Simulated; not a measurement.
# Bands of 1T-MgI₂ monolayer along high-symmetry lines

1T-MgI₂ monolayer, with a = 4.132 Å in the plane. These bands were calculated with the PBE functional (a plane-wave cutoff of 420 eV and 12 × 12 × 1 k-points). Zero is the top of the valence band.

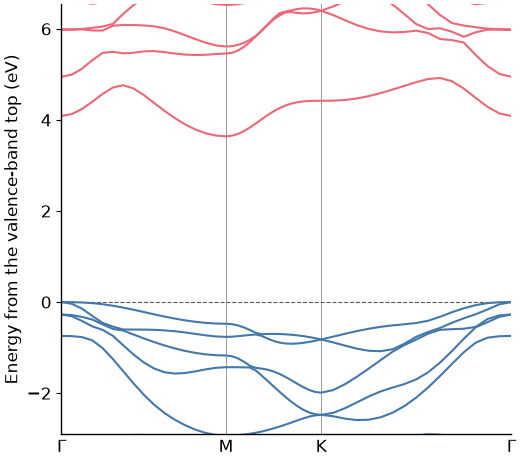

Along this path the valence-band top lies at Γ and the conduction-band bottom at M. The gap between them is 3.64 eV and indirect; the smallest vertical gap is 4.09 eV, at Γ. PBE as a rule gives too small a gap, so the measured one is probably larger. Spin–orbit coupling is left out.

| point | highest filled (eV) | lowest empty (eV) | difference (eV) |
| --- | --- | --- | --- |
| Γ | 0.00 | 4.09 | 4.09 |
| M | −0.48 | 3.64 | 4.12 |
| K | −0.82 | 4.42 | 5.24 |

Measured cost: 17 s on 2 threads of Arm Neoverse V2, shared host (SCF, bands and DOS, PBE-D3(BJ), MgI2, 3 atoms, k-mesh 12×12×1, cutoff 420 eV).
